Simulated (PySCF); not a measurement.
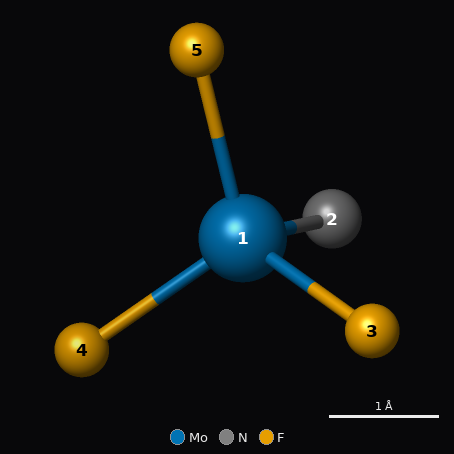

The view is orthographic, and the bar gives the scale. Charge 0, singlet. Computed geometry: PBE/def2-SVP with core potentials optimisation.

Write Cartesian coordinates in Å in the frame of the picture: x to the right, y up, z towards the viewer, origin at the mean of the atomic positions.

```xyz
5
MoNF3
Mo  -0.02   0.00   0.04
N    0.80   0.17  -1.37
F    1.17  -0.86   1.17
F   -1.50  -1.03  -0.40
F   -0.44   1.72   0.56
```

The search tried a few shapes and spins; others may lie lower.

Cost: the run behind this (5 atoms in its input) needed 21 s of wall time on 4 threads (processor not recorded).
